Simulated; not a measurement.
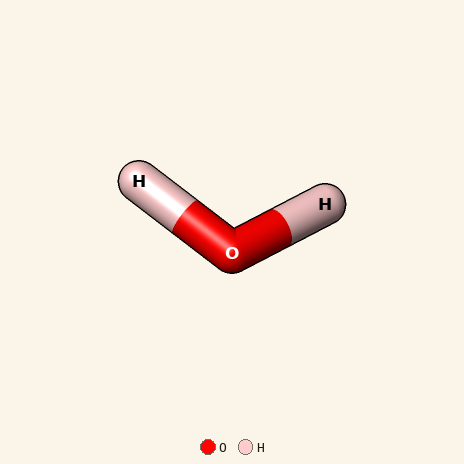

The computed structure is the end point of a PBE0-D4/def2-TZVP optimisation. Properties computed with RKS PBE0-D4/def2-TZVP.

Computed properties:

The species is H₂O.
- dipole moment: 2.07 D
- harmonic zero-point energy: 56.4 kJ/mol

Time and hardware: the PBE0-D4/def2-TZVP vibrational analysis behind this (3 atoms in its input) took 1.2 s of wall time on 4 threads of AMD EPYC. The host was shared with other jobs. The program was a development build.
